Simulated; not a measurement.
# FGeH$_{3}$···H$_{2}$O···H$_{2}$O: what the fields show

The calculation's input:

```
crystal:
  periodic: [false, false, false]
  atoms:
    - { symbol: Ge, position_ang: [-1.310117, 1.160194, -0.590121] }
    - { symbol: O, position_ang: [1.730776, 0.314673, -0.571962] }
    - { symbol: H, position_ang: [-2.816262, 1.497434, -0.605303] }
    - { symbol: H, position_ang: [-0.532633, 2.154726, 0.284632] }
    - { symbol: H, position_ang: [-0.749686, 0.962129, -2.001578] }
    - { symbol: H, position_ang: [0.135989, -1.422458, 1.562701] }
    - { symbol: F, position_ang: [-1.260581, -0.401837, 0.240307] }
    - { symbol: H, position_ang: [1.616343, -0.530186, -0.106299] }
    - { symbol: O, position_ang: [0.727368, -2.116252, 1.236823] }
    - { symbol: H, position_ang: [2.250877, 0.842898, 0.056981] }
    - { symbol: H, position_ang: [0.207927, -2.461422, 0.493819] }
basis:
  gaussian: { orbitals: def2-SVP }
hamiltonian:
  xc: b3lyp
  dispersion: d4
relax:
  f_tol: 0.03
  max_steps: 50
output:
  orbitals: {}
```

Run with:

```sh
dft run input.yaml --threads 2 --pin off --max-ram 3072MiB --backend cpu --events-out ev --progress --plain --runs-dir out
```

The fields are those of the relaxed geometry.

All numbers below come from an electronic-structure code, RKS B3LYP-D4/def2-SVP.

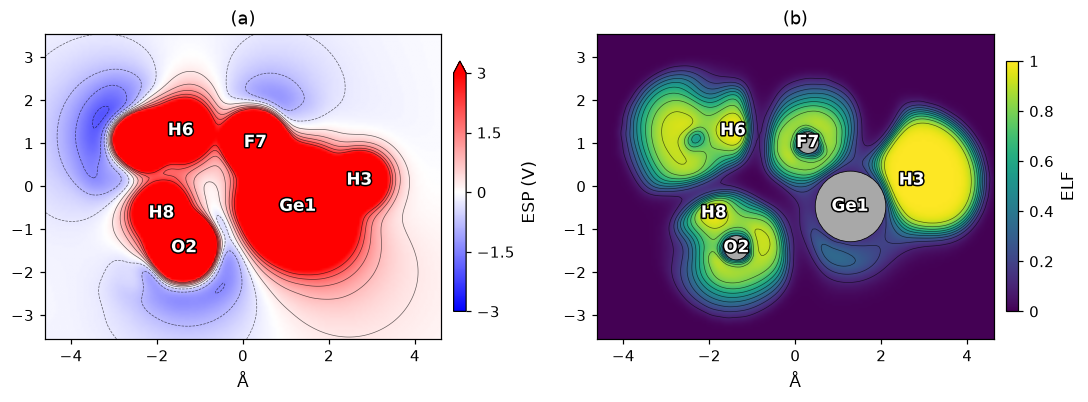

Figure 1. (a) electrostatic potential; (b) ELF on the plane of atoms H3, Ge1 and F7. Grey discs cover the atomic cores in the ELF map.

Q: What does the map show?

A: The plane passes through Ge, O, H and F nuclei. Ge–F (1.78 Å): the ELF peaks at about 0.80 in the valence shell of F, 0.5 Å from its nucleus, and is about 0.20 at the midpoint. O–H (0.98 Å): the ELF climbs to about 1 towards the hydrogen, as it does in any bond to H: a covalent bond by its length. Ge–H (1.55 Å): the ELF climbs to about 1 towards the hydrogen. The ELF also peaks beside O9 and F7, away from the bonds: lone-pair regions. Outside the dense part of the complex the potential is most negative (−2.0 V) near O9, which lies off the plane.

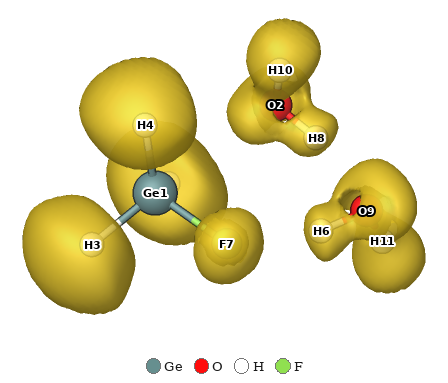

Figure 2. Isosurface of the ELF at 0.8 (yellow), seen across its widest extent. Core shells and regions of very low density are left out.

Q: Where are the electrons localised?

A: The ELF exceeds this value in three regions around hydrogen nuclei, one region wrapped around F (its valence shell) and two joined regions spread over several atoms (H, O), in which their bonds and any lone pairs are merged. Along the contacts the grid gives the following. O9···H8 (1.78 Å): the ELF dips to about 0.15 between them; by its geometry a hydrogen bond between the two molecules, with no shared pair.

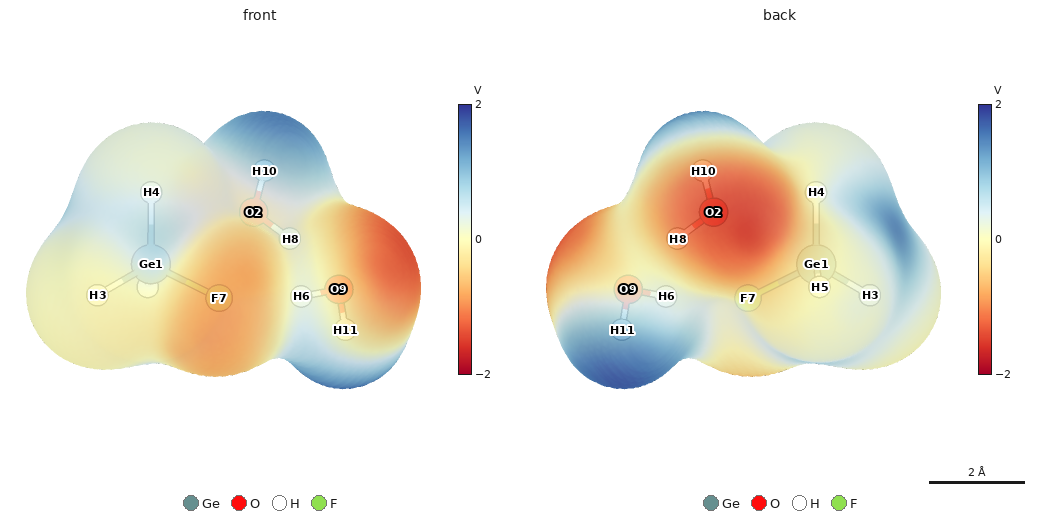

Figure 3. The electrostatic potential painted on the density surface at 0.001 e/bohr³, seen from the front and from behind; red is negative and blue positive.

Q: Where is the surface potential most negative and most positive?

A: The most negative region (about −1.5 V) lies over O2, the most positive (about +1.8 V) over H11. O2 is a likely acceptor of a hydrogen bond.

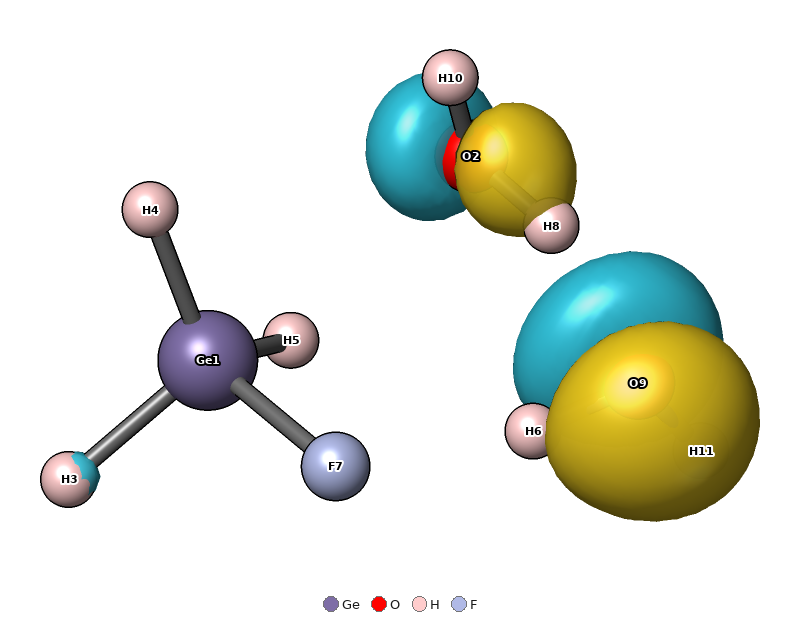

Figure 4. The HOMO−1 at ±0.15 Å⁻³ᐟ² (yellow and cyan are the two phases), seen at a tilt.

Q: Describe this orbital and give its energy.

A: By Hirshfeld shares it lies mainly on O9 (about 70 %) and O2 (about 15 %); largely a lone pair of O9. Its energy is −8.41 eV.

Cost: the B3LYP-D4/def2-SVP relaxation behind this (11 atoms in its input) took 33 s on 2 threads of Arm Neoverse V1, with a peak memory of 0.25 GiB. The host was shared, and the program was a development build.
